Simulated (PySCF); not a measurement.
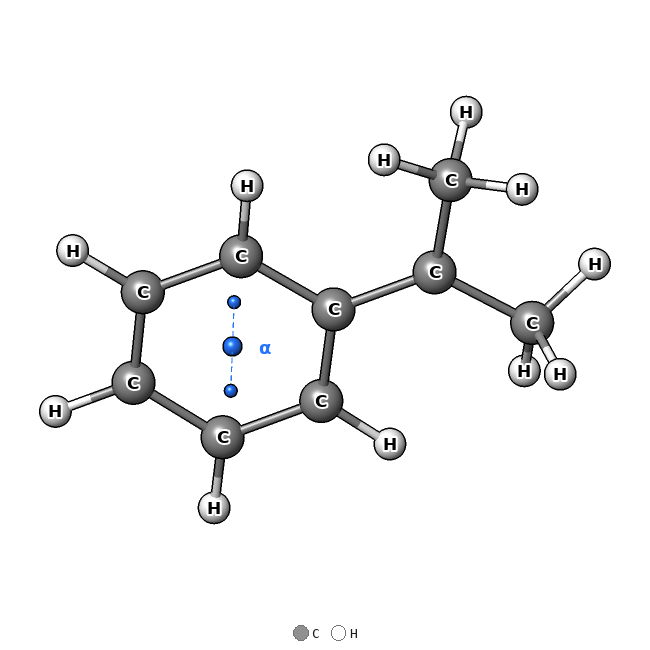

The small points mark where nucleus-independent chemical shifts (NICS) were computed: at the centre of each lettered ring and 1 Å above and below it. State: charge +1, singlet. The computed structure is the end point of a PBE0-D3(BJ)/def2-SVP optimisation. No frequency run is at hand to confirm it as a minimum. Method: GIAO PBE0/pcSseg-1 NMR shielding, non-relativistic, IEF-PCM water (PySCF 2.14.0).

Give NICS(0), NICS(1) and the out-of-plane component NICS(1)zz for each ring (means of the two sides).

| ring | members | NICS(0) | NICS(1) | NICS(1)zz |
| --- | --- | --- | --- | --- |
| α | C6 | −4.3 | −8.9 | −20.6 |

Values in ppm.

> What do the values say about the ring currents?

Ring α: diatropic, as in an aromatic ring. NICS is one index among several.

Timing: the PBE0/pcSseg-1 NMR shielding run behind this (20 atoms in its input) took 63 s on one thread (processor not recorded).
